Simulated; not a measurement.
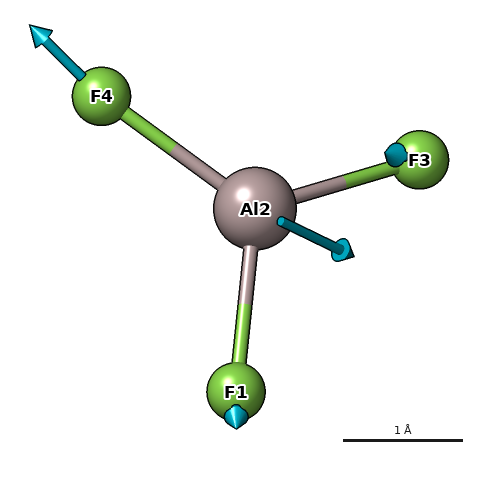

Arrows show the forces on the atoms, 0.6 Å of arrow for 1 eV/Å; forces under a tenth of the largest aren't drawn. Level of theory: ωB97X-V/def2-TZVPP.

**On which atom is the force largest, and how large is it?**

On Al2: 1.56 eV/Å.

**Which bond do the forces act along most?**

Al2–F4, now 1.603 Å: the forces push its atoms apart, so a first step downhill lengthens it.

List the force components in the frame of the picture (x right, y up, z towards the viewer), in eV/Å.

```
atom     Fx     Fy     Fz
  F1   0.00  −0.31   0.40
 Al2   1.05  −0.51  −1.04
  F3  −0.29   0.06   0.44
  F4  −0.76   0.75   0.20
```

Cost: the wB97X-V/def2-TZVPP run behind this (4 atoms in its input) needed 1.9 s on 4 threads (processor not recorded). The program was a development build.
